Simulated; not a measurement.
# Y2RhC3: a trial structure relaxed, part 2 of 2

Aim: relax Y2RhC3 from this start, ZrCo3B2 type (P6/mmm, No. 191), and see where it ends.

DFT PBE, scalar-relativistic, plane waves, PAW.

## 4. The relaxation

Input file input.yaml:

```yaml
crystal:
  lattice:
    - [5.5554816192, 0.0, 0.0]
    - [-2.7777408096, 4.8111882125, 0.0]
    - [0.0, 0.0, 3.68722249]
  atoms:
    - { symbol: "Y", position: [0.3333333333, 0.6666666667, 0.0] }
    - { symbol: "Y", position: [0.6666666667, 0.3333333333, 0.0] }
    - { symbol: Rh, position: [0.0, 0.0, 0.0] }
    - { symbol: C, position: [0.5, 0.0, 0.5] }
    - { symbol: C, position: [0.5, 0.5, 0.5] }
    - { symbol: C, position: [0.0, 0.5, 0.5] }
basis:
  ecutwfc: 420
kpoints:
  mp_grid: { grid: [12, 12, 10] }
hamiltonian:
  xc: pbe
scf:
  occupations: { method: gaussian, width: 0.1 }
output:
  forces: true
  stress: true
  eigenvalues: true
  write_density: true
  write_potential: true
  elf: true
  volumetric_format: npy
relax:
  adjacent_minimum: "off"
  f_tol: 0.01
  max_steps: 80
  cell: { stress_tol: 0.05 }
```

On the command line:

```bash
$ dft run input.yaml --threads 1 --pin off --max-ram 2560MiB --backend cpu --events-out ev --progress --plain --runs-dir out
```

What it wrote:

```text
Warning: RAYON_NUM_THREADS=1 ignored (pool sized by the plan → 1); use --threads N
Engine: dft, aarch64-unknown-linux-gnu
Pseudopotentials: kind: paw
Pseudopotential: Y, paw, valence charge 11, recommended cutoff 420 eV (normal), Y.paw
Pseudopotential: Rh, paw, valence charge 17, recommended cutoff 420 eV (normal), Rh.paw
Pseudopotential: C, paw, valence charge 4, recommended cutoff 420 eV (normal), C.paw
Functional definition: PBE
  parameter kappa = 0.804
  parameter beta = 0.06672455060314922
  exchange = pbe_x(kappa = kappa, mu = beta*pi^2/3)
  correlation = pbe_c(beta = beta)
Crystal: 6 atoms, lattice volume = 98.554 Å³
Basis set: ecut = 420 eV, 1957 PW (Γ), exchange–correlation on 80×80×50 points (8 copies of the dense FFT grid, shifted against one another)
Bands: 32, of which v1, the nominal top of the filled ones, is band 26 counted from 1 (25 counted from 0)
Symmetry: 24 space group operations
Space group: P6/mmm (ITA 191), of the structure as read, at distance tolerance 4.6e-5 Å
k-points: 114 of 1440
Non-local potential: Y, projectors of the file, l = 0: 3, l = 1: 2, l = 2: 2, l = 3: 1
Non-local potential: Rh, projectors of the file, l = 0: 3, l = 1: 2, l = 2: 2, l = 3: 1
Non-local potential: C, projectors of the file, l = 0: 2, l = 1: 2, l = 2: 1
PAW form: soft (Blöchl's): semilocal exchange-correlation on the pseudo side does not see the compensation charge
PAW one-centre angular grid: Y, 590 points (default); XC on 64 Gauss nodes
PAW one-centre angular grid: Rh, 590 points (default); XC on 64 Gauss nodes
PAW one-centre angular grid: C, 110 points (default); XC on 64 Gauss nodes
Initial density: superposition of atomic densities (neutral atoms: chi_scale 0, normalization atom), corrected by the library's trained network
Initial wavefunctions: pseudopotential atomic-orbital guess
Functional: x = pbe(κ = 0.804, μ = 0.2195149727645171), c = pbe(β = 0.06672455060314922)
SCF iter   1: F=—  HF=-14844.604624 eV  |F-HF|=—  |Δ(HF+E_count)|=         —  Δρ=2.07e-2  dr2=9.15e-1  ethr=1.77e-3  ⟨swp⟩=5.3  Hψ=13830  notcnv=0
preconditioner: auto → Kerker (q_TF=auto, 2.445 Å⁻¹)  [metal: Δε(μ)=0.008 eV  Ē_g=10.469 eV  σ=0.100 eV  W_gap=0.04  n_scr=26 (ndim 8)  ℏωp=23.4 eV  f_vac=0.000  D(μ)=8.84/eV (n_scr^D=112)]
SCF iter   2: F=—  HF=-14844.572006 eV  |F-HF|=—  |Δ(HF+E_count)|=   3.26e-2  Δρ=9.53e-3  dr2=2.23e-1  ethr=1.77e-3  ⟨swp⟩=1.0  Hψ=4560  notcnv=0
SCF iter   3: F=—  HF=-14844.560455 eV  |F-HF|=—  |Δ(HF+E_count)|=   1.16e-2  Δρ=1.65e-3  dr2=6.02e-3  ethr=4.38e-4  ⟨swp⟩=1.0  Hψ=3507  notcnv=0  defer=2
SCF iter   4: F=—  HF=-14844.560198 eV  |F-HF|=—  |Δ(HF+E_count)|=   2.58e-4  Δρ=5.31e-4  dr2=3.32e-4  ethr=1.18e-5  ⟨swp⟩=1.0  Hψ=3507  notcnv=0  defer=2
SCF iter   5: F=—  HF=-14844.560175 eV  |F-HF|=—  |Δ(HF+E_count)|=   2.30e-5  Δρ=1.08e-4  dr2=8.62e-6  ethr=6.50e-7  ⟨swp⟩=2.6  Hψ=5847  notcnv=0  defer=2
SCF iter   6: F=—  HF=-14844.560152 eV  |F-HF|=—  |Δ(HF+E_count)|=   2.25e-5  Δρ=2.56e-5  dr2=4.66e-7  ethr=1.69e-8  ⟨swp⟩=2.6  Hψ=5958  notcnv=0  defer=2
SCF iter   7: F=-14844.560152 eV  HF=-14844.560152 eV  |F-HF|=5.79e-8  |Δ(HF+E_count)|=   2.03e-9  Δρ=1.09e-5  dr2=9.14e-8  ethr=1.96e-10  ⟨swp⟩=12.1  Hψ=23217  notcnv=0
SCF 1 converged in 7 iterations: F = -14844.560152 eV  dr2 = 9.14e-8
relax step   1: F+E_penalty+E_count = -14844.56015204 eV  Δ(F+E_penalty+E_count) = +0.000e0 eV  max|allowed force component| = 1.388e-17 eV/Å  Δτ_max = 0.0000 Å  P = -0.060 GPa  Ω = 98.554 Å³  (7 SCF iters, dr2 threshold 1.00e-7 eV, accepted)
Crystal: 6 atoms, lattice volume = 98.530 Å³
Basis set: ecut = 420 eV, 1981 PW (Γ), exchange–correlation on 80×80×50 points (8 copies of the dense FFT grid, shifted against one another)
Initial density: handed on by an earlier stage of this run
Initial wavefunctions: those handed on with the density
iter 1 solved again at ethr=3.91e-6 eV; its pass at ethr=3.10e-3 eV (dr2=1.99e-3 eV) is discarded
SCF iter   1: F=—  HF=-14844.560444 eV  |F-HF|=—  |Δ(HF+E_count)|=         —  Δρ=8.78e-4  dr2=1.96e-3  ethr=3.91e-6  ⟨swp⟩=3.0  Hψ=17766  notcnv=0
preconditioner: auto → Kerker (q_TF=auto, 2.445 Å⁻¹)  [metal: Δε(μ)=0.006 eV  Ē_g=10.465 eV  σ=0.100 eV  W_gap=0.04  n_scr=26 (ndim 8)  ℏωp=23.4 eV  f_vac=0.000  D(μ)=8.66/eV (n_scr^D=112)]
SCF iter   2: F=—  HF=-14844.560357 eV  |F-HF|=—  |Δ(HF+E_count)|=   8.69e-5  Δρ=4.15e-4  dr2=4.93e-4  ethr=3.85e-6  ⟨swp⟩=1.0  Hψ=3648  notcnv=0
SCF iter   3: F=—  HF=-14844.560320 eV  |F-HF|=—  |Δ(HF+E_count)|=   3.70e-5  Δρ=7.56e-5  dr2=9.40e-6  ethr=9.67e-7  ⟨swp⟩=1.0  Hψ=3648  notcnv=0
SCF iter   4: F=—  HF=-14844.560295 eV  |F-HF|=—  |Δ(HF+E_count)|=   2.49e-5  Δρ=2.34e-5  dr2=5.13e-7  ethr=1.84e-8  ⟨swp⟩=1.0  Hψ=3648  notcnv=0
iter 5 did not close the SCF: its close was put off for the readings that it lacked (scf_convergence_deferred on its scf_iter line)
SCF iter   5: F=-14844.560295 eV  HF=-14844.560295 eV  |F-HF|=1.63e-8  |Δ(HF+E_count)|=   6.70e-8  Δρ=5.39e-6  dr2=3.33e-8  ethr=1.01e-9  ⟨swp⟩=2.4  Hψ=6262  notcnv=0
SCF iter   6: F=-14844.560295 eV  HF=-14844.560295 eV  |F-HF|=1.29e-9  |Δ(HF+E_count)|=   2.98e-9  Δρ=1.54e-6  dr2=3.10e-9  ethr=6.54e-11  ⟨swp⟩=5.1  Hψ=19929  notcnv=0
SCF 2 converged in 6 iterations: F = -14844.560295 eV  dr2 = 3.10e-9
relax step   2: F+E_penalty+E_count = -14844.56029501 eV  Δ(F+E_penalty+E_count) = -1.430e-4 eV  max|allowed force component| = 3.238e-17 eV/Å  Δτ_max = 0.0000 Å  P = +0.046 GPa  Ω = 98.530 Å³  energy of the carried Pulay correction = +4.660e-5 eV  (6 SCF iters, dr2 threshold 1.05e-7 eV, accepted)
Crystal: 6 atoms, lattice volume = 98.593 Å³
iter 1 solved again at ethr=5.66e-7 eV; its pass at ethr=3.10e-3 eV (dr2=2.89e-4 eV) is discarded
SCF iter   1: F=—  HF=-14844.560279 eV  |F-HF|=—  |Δ(HF+E_count)|=         —  Δρ=3.47e-4  dr2=2.95e-4  ethr=5.66e-7  ⟨swp⟩=1.0  Hψ=14525  notcnv=0
preconditioner: auto → Kerker (q_TF=auto, 2.444 Å⁻¹)  [metal: Δε(μ)=0.001 eV  Ē_g=10.464 eV  σ=0.100 eV  W_gap=0.01  n_scr=26 (ndim 8)  ℏωp=23.4 eV  f_vac=0.000  D(μ)=8.64/eV (n_scr^D=112)]
SCF iter   2: F=—  HF=-14844.560270 eV  |F-HF|=—  |Δ(HF+E_count)|=   9.58e-6  Δρ=1.54e-4  dr2=6.65e-5  ethr=5.66e-7  ⟨swp⟩=1.0  Hψ=3648  notcnv=0
SCF iter   3: F=—  HF=-14844.560243 eV  |F-HF|=—  |Δ(HF+E_count)|=   2.63e-5  Δρ=2.87e-5  dr2=2.15e-6  ethr=1.30e-7  ⟨swp⟩=1.0  Hψ=3648  notcnv=0
SCF iter   4: F=—  HF=-14844.560242 eV  |F-HF|=—  |Δ(HF+E_count)|=   1.61e-6  Δρ=7.52e-6  dr2=9.65e-8  ethr=4.21e-9  ⟨swp⟩=1.0  Hψ=3652  notcnv=0
iter 5 did not close the SCF: its close was put off for the readings that it lacked (scf_convergence_deferred on its scf_iter line)
SCF iter   5: F=-14844.560242 eV  HF=-14844.560242 eV  |F-HF|=1.18e-9  |Δ(HF+E_count)|=   1.57e-8  Δρ=2.35e-6  dr2=5.97e-9  ethr=1.89e-10  ⟨swp⟩=2.0  Hψ=4871  notcnv=0
SCF iter   6: F=-14844.560242 eV  HF=-14844.560242 eV  |F-HF|=9.09e-11  |Δ(HF+E_count)|=  3.49e-10  Δρ=6.50e-7  dr2=4.82e-10  ethr=1.17e-11  ⟨swp⟩=4.4  Hψ=19267  notcnv=0
SCF 3 converged in 6 iterations: F = -14844.560242 eV  dr2 = 4.82e-10
relax step   3: F+E_penalty+E_count = -14844.56024163 eV  Δ(F+E_penalty+E_count) = +5.338e-5 eV  max|allowed force component| = 3.701e-17 eV/Å  Δτ_max = 0.0000 Å  P = -0.014 GPa  Ω = 98.593 Å³  energy of the carried Pulay correction = -1.233e-5 eV  (6 SCF iters, dr2 threshold 8.99e-9 eV, accepted)
Initial wavefunctions: pseudopotential atomic-orbital guess (no wavefunctions were taken with the density)
iter 1 solved again at ethr=4.91e-7 eV; its pass at ethr=3.10e-3 eV (dr2=2.50e-4 eV) is discarded
SCF iter   1: F=—  HF=-14844.560263 eV  |F-HF|=—  |Δ(HF+E_count)|=         —  Δρ=4.58e-5  dr2=5.44e-8  ethr=4.91e-7  ⟨swp⟩=3.0  Hψ=22062  notcnv=0
eigensolver tolerance schedule: the retry pair's looser diagonalisation over-reported the residual by 4604.42 of it (diagonalisation noise at 2.69 of the residual, at the tolerance the schedule requests for it); recorded, not acted on — ethr = c·dr2/N_el stays at c = 1.0e-1
preconditioner: auto → Kerker (q_TF=auto, 2.444 Å⁻¹)  [metal: Δε(μ)=0.006 eV  Ē_g=10.464 eV  σ=0.100 eV  W_gap=0.03  n_scr=26 (ndim 8)  ℏωp=23.4 eV  f_vac=0.000  D(μ)=8.65/eV (n_scr^D=112)]
SCF iter   2: F=—  HF=-14844.560252 eV  |F-HF|=—  |Δ(HF+E_count)|=   1.02e-5  Δρ=2.32e-5  dr2=1.52e-8  ethr=1.07e-10  ⟨swp⟩=2.3  Hψ=6647  notcnv=0
SCF iter   3: F=—  HF=-14844.560256 eV  |F-HF|=—  |Δ(HF+E_count)|=   3.49e-6  Δρ=6.29e-6  dr2=1.07e-9  ethr=2.99e-11  ⟨swp⟩=1.0  Hψ=3650  notcnv=0
iter 4 did not close the SCF: its close was put off for the readings that it lacked (scf_convergence_deferred on its scf_iter line)
SCF iter   4: F=-14844.560256 eV  HF=-14844.560256 eV  |F-HF|=0.00e0  |Δ(HF+E_count)|=   2.74e-7  Δρ=2.19e-7  dr2=4.22e-11  ethr=2.09e-12  ⟨swp⟩=2.1  Hψ=5105  notcnv=0
iter 5 did not close the SCF: its close was put off for the readings that it lacked (scf_convergence_deferred on its scf_iter line)
SCF iter   5: F=-14844.560256 eV  HF=-14844.560256 eV  |F-HF|=5.46e-12  |Δ(HF+E_count)|=  1.27e-11  Δρ=9.26e-8  dr2=1.41e-11  ethr=1.00e-12  ⟨swp⟩=1.0  Hψ=3648  notcnv=0
iter 6 did not close the SCF: its close was put off for the readings that it lacked (scf_convergence_deferred on its scf_iter line)
SCF iter   6: F=-14844.560256 eV  HF=-14844.560256 eV  |F-HF|=0.00e0  |Δ(HF+E_count)|=  1.82e-12  Δρ=2.59e-8  dr2=8.79e-13  ethr=1.00e-12  ⟨swp⟩=1.0  Hψ=3648  notcnv=0
iter 7 did not close the SCF: its close was put off for the readings that it lacked (scf_convergence_deferred on its scf_iter line)
SCF iter   7: F=-14844.560256 eV  HF=-14844.560256 eV  |F-HF|=5.46e-12  |Δ(HF+E_count)|=  3.64e-12  Δρ=7.40e-9  dr2=3.15e-14  ethr=1.00e-12  ⟨swp⟩=1.0  Hψ=3648  notcnv=0
SCF iter   8: F=-14844.560256 eV  HF=-14844.560256 eV  |F-HF|=0.00e0  |Δ(HF+E_count)|=  3.64e-12  Δρ=9.80e-10  dr2=6.66e-16  ethr=1.00e-12  ⟨swp⟩=2.4  Hψ=10709  notcnv=0
SCF 4 converged in 8 iterations: F = -14844.560256 eV  dr2 = 6.66e-16
relax step   4: F+E_penalty+E_count = -14844.56025607 eV  Δ(F+E_penalty+E_count) = -1.444e-5 eV  max|allowed force component| = 3.238e-17 eV/Å  Δτ_max = 0.0000 Å  P = -0.013 GPa  Ω = 98.593 Å³  stress off target by 1.53e-2 GPa  SCF on the basis re-selected at this cell (its energy is not comparable with the rows above)  (8 SCF iters)
basis re-selected at this cell: Δ(F+E_penalty+E_count) = -1.444e-5 eV, ΔP = +0.000 GPa vs the last step (what re-selecting the basis moved, of the pressure what is left beyond the Pulay correction that the steps carried, after the strain that the cell walked since its last selection, with what the two solves' SCF thresholds leave and, on support functions, any second-order correction that the steps lacked; it is no measure of the basis error at this ecutwfc). This SCF's stress stands 1.53e-2 GPa from its target on what of the cell is left free (relax.cell.stress_tol is 5.00e-2 GPa) and its largest allowed force component is 3.24e-17 eV/Å (relax.f_tol is 1.00e-2 eV/Å): within both
SCF converged after 8 iterations
Free energy (F): -14844.560256 eV
Harris-Foulkes:  -14844.560256 eV  (|F-HF|=0.00e0)
Internal energy: -14844.517026 eV  (E = F + TS)
E sigma→0 (E₀):  -14844.538641 eV
Entropy (-TS):   -0.043230 eV (-7.205 meV/atom)
Fermi energy:    9.830317 eV
--- Per-component energies (eV) ---
  E_band       = -406.216581
  E_kinetic    = 1432.098489
  E_local      = -3695.382627  (includes V_loc(G=0)·N_el)
  E_nonlocal   = 544.554066
  E_hartree    = 1278.474580
  E_xc         = -706.687382
  E_vxc        = -846.964282  (∫ρ·V_xc dr)
  E_paw        = -9534.580245  (= ΣΔE_a)
  E_vpaw       = -397.472306  (= ΣTr[D̂ρ^β])
  E_aug_tail   = 0.000920  (compensation charges beyond the density's cutoff)
  E_ewald      = -4162.994826
  E_smearing   = -0.043230  (= −TS)
  E_closure    = -0.000000  (closes the sum)
  Σ components = -14844.560256   (vs F -14844.560256, Δ=0.00e0)
--- Forces (eV/Å), atoms counted from 1 ---
  atom   1  Y      0.00000000     0.00000000    -0.00000000
  atom   2  Y      0.00000000    -0.00000000     0.00000000
  atom   3  Rh     0.00000000     0.00000000     0.00000000
  atom   4  C     -0.00000000     0.00000000     0.00000000
  atom   5  C      0.00000000     0.00000000     0.00000000
  atom   6  C      0.00000000     0.00000000     0.00000000
  max |Σ_I F_I| component: 6.94e-18 eV/Å
--- Stress (GPa, compression-positive) ---
       -0.012264      -0.000000       0.000000
       -0.000000      -0.012264       0.000000
        0.000000       0.000000      -0.015253
  P = ⅓ Tr σ = -0.0133 GPa (-0.133 kbar)
--- Band table (eV; the first three rows and the last of 114) ---
  k-point 0: bands = ["-67.1933", "-35.1480", "-35.1480", "-35.0720", "-30.5036", "-30.3671", "-11.0341", "-11.0341", "-10.5397", "-10.3803", "-10.3803", "-10.3058", "-0.5041", "2.5372", "2.5372", "5.8452", "7.8178", "7.8178", "8.4566", "8.4566", "8.4608", "9.0467", "9.0467", "9.0859", "9.3523", "9.3523", "10.3005", "11.9943", "11.9943", "12.3487", "14.5202", "14.5202"]
  k-point 1: bands = ["-67.1932", "-35.1480", "-35.1480", "-35.0728", "-30.5013", "-30.3651", "-11.0261", "-11.0261", "-10.5923", "-10.3757", "-10.3757", "-10.3438", "-0.3547", "2.4426", "2.4426", "6.0372", "7.7363", "7.7363", "8.3074", "8.4809", "8.4809", "9.1154", "9.1154", "9.1457", "9.4410", "9.4410", "10.3756", "11.7825", "11.7825", "12.3745", "14.6836", "14.6836"]
  k-point 2: bands = ["-67.1931", "-35.1478", "-35.1478", "-35.0751", "-30.4955", "-30.3597", "-11.0051", "-11.0051", "-10.7257", "-10.4413", "-10.3637", "-10.3637", "0.0525", "2.2081", "2.2081", "6.5679", "7.5390", "7.5390", "7.8225", "8.5267", "8.5267", "9.2976", "9.2976", "9.3465", "9.6520", "9.6520", "10.6703", "11.4198", "11.4198", "12.4421", "14.6537", "14.6537"]
  k-point 113: bands = ["-67.1929", "-35.1475", "-35.1475", "-35.0811", "-30.4130", "-30.4130", "-11.0239", "-10.8715", "-10.8715", "-10.6446", "-10.6446", "-10.2513", "1.4603", "1.4603", "1.4844", "7.6186", "7.6186", "8.4089", "8.4089", "8.7593", "8.7857", "9.1954", "9.2434", "9.2434", "9.3736", "9.3736", "9.9903", "11.1861", "11.5164", "11.5164", "14.0619", "14.0619"]
--- Relaxed structure (3 steps of the walk, 3 accepted, 1 SCFs on fresh bases) ---
  F+E_penalty+E_count = -14844.56025607 eV   max|allowed force component| = 3.238e-17 eV/Å   (the final SCF, on the basis selected at the relaxed cell)
  cell:  # Å, volume = 98.5926 Å³
    - [5.560844562863939, 9.88309826927676e-33, -3.0884682091489876e-34]
    - [-2.7804222814319695, 4.815832657936744, 1.5442341045744938e-34]
    - [-2.0498437797092282e-34, 0.0, 3.6815615177050325]
  atoms:
    - { symbol: Y, position: [0.33333333333333326, 0.6666666666666666, 0.0] }
    - { symbol: Y, position: [0.6666666666666667, 0.33333333333333326, -5.345529420184391e-51] }
    - { symbol: Rh, position: [-4.3717212340141e-35, 9.104098569159136e-36, 0.0] }
    - { symbol: C, position: [0.5, 1.4524859549269312e-35, 0.5] }
    - { symbol: C, position: [0.5, 0.49999999999999994, 0.5] }
    - { symbol: C, position: [-2.7755575615628914e-17, 0.49999999999999994, 0.5] }
```

It took 92 s on 1 thread of Arm Neoverse V1, shared host; peak memory 0.56 GiB.

Relaxation path:

| step | E - E(step 1) (eV/cell) | largest force component (eV/Å) | pressure (GPa) | volume (Å³) |
| --- | --- | --- | --- | --- |
| 1 | 0.0000 | 0.0000 | -0.06 | 98.55 |
| 2 | -0.0001 | 0.0000 | 0.05 | 98.53 |
| 3 | -0.0001 | 0.0000 | -0.01 | 98.59 |
| 4 | -0.0001 | 0.0000 | -0.01 | 98.59 |

Step 1 is the start. Step 4 repeats the geometry before it on a plane-wave basis chosen anew for that cell, so its energy need not be comparable with the rows above.

|  | before | after | change |
| --- | --- | --- | --- |
| a (Å) | 5.555 | 5.561 | +0.1 % |
| b (Å) | 5.555 | 5.561 | +0.1 % |
| c (Å) | 3.687 | 3.682 | -0.2 % |
| volume (Å³/atom) | 16.43 | 16.43 | 0.0 % |
| shortest distance (Å) | 2.444 | 2.442 | 0.0 % |
| space group (0.01 Å) | P6/mmm | P6/mmm | same |

The run keeps the 24 symmetry operations of the start, so it could not have lowered the symmetry.

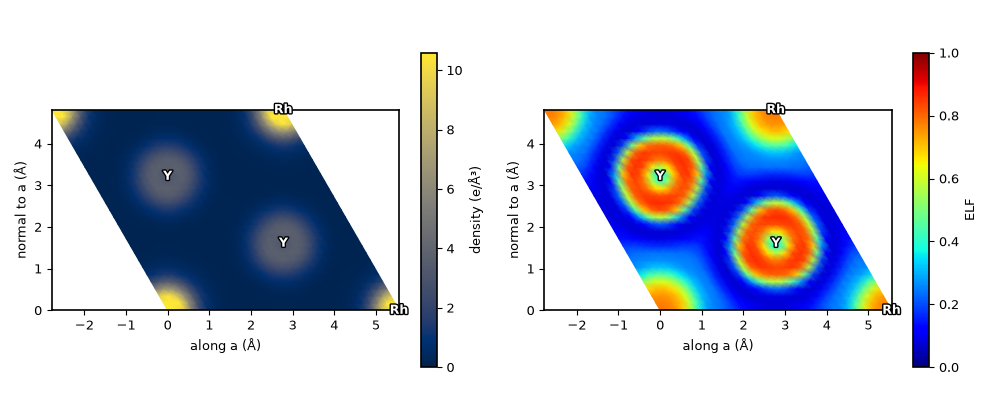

Density (left) and ELF (right) in a lattice plane of the grid's cell (edges 5.56 and 5.56 Å, at 0.000 of the third edge), which holds Y and Rh. Only atoms in the plane are labelled; the density scale stops at 10.59 e/Å³. Both are smooth fields of the valence electrons: close to the nuclei they are not physical.

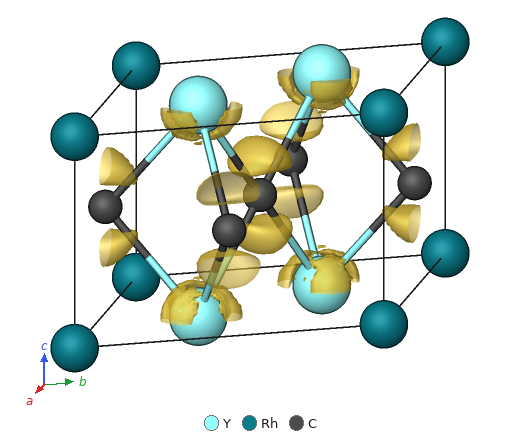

Surface of ELF = 0.85, drawn in one cell.

Outside the cores ELF peaks at 0.93 beside C, off the lines to its neighbours, 0.9 Å from C.

## 5. A run with other settings

Input file input.yaml:

```yaml
crystal:
  lattice:
    - [5.5608445629, 0.0, 0.0]
    - [-2.7804222814, 4.8158326579, 0.0]
    - [0.0, 0.0, 3.6815615177]
  atoms:
    - { symbol: "Y", position: [0.3333333333, 0.6666666667, 0.0] }
    - { symbol: "Y", position: [0.6666666667, 0.3333333333, 0.0] }
    - { symbol: Rh, position: [0.0, 0.0, 0.0] }
    - { symbol: C, position: [0.5, 0.0, 0.5] }
    - { symbol: C, position: [0.5, 0.5, 0.5] }
    - { symbol: C, position: [0.0, 0.5, 0.5] }
basis:
  ecutwfc: 420
kpoints:
  mp_grid: { grid: [12, 12, 10] }
hamiltonian:
  xc: pbe
scf:
  occupations: { method: gaussian, width: 0.1 }
  max_iter: 80
output:
  forces: true
  eigenvalues: true
  stress: true
magnetization:
  spin_polarized: many
```

On the command line:

```bash
$ dft run input.yaml --threads 1 --pin off --max-ram 2560MiB --backend cpu --events-out ev --progress --plain --runs-dir out
```

What it wrote:

```text
Error: YAML parse error: error: line 27 column 19: invalid boolean (strict mode expects true/false)
  --> <input>:27:19
   |
25 |   stress: true
26 | magnetization:
27 |   spin_polarized: many
   |                   ^ invalid boolean (strict mode expects true/false)
```

Wall time 0.03 s (1 thread of Arm Neoverse V1, shared host); peak memory 0.022 GiB.

## 6. Why it ended so

The program refused the input before any cycle. The line that matters: «line 27 column 19: invalid boolean (strict mode expects true/false)»

In the input, magnetization.spin_polarized is many. The parser can't turn the typed value into what the key holds.

Remedy: delete magnetization.spin_polarized (the default then holds).

## 7. Results

The summary covers parts 1 to 2. Changes of volume or cell count from the first structure of part 1.

Formation energies count from the elements, computed with the same settings in runs not shown here.

| quantity | value |
| --- | --- |
| cell | a = 5.561 Å, b = 5.561 Å, c = 3.682 Å, α = 90.00°, β = 90.00°, γ = 120.00° |
| space group | P6/mmm (No. 191) |
| volume | 16.43 Å³/atom |
| gap on the mesh | none (metal) |
| formation energy from the elements | +1.420 eV/atom |

In words: The space group stayed P6/mmm, and from the first guess the volume went from 14.59 to 16.43 Å³/atom. The formation energy of +1.42 eV/atom is positive, so the elements lie lower than this structure; another structure of the compound can lie lower.
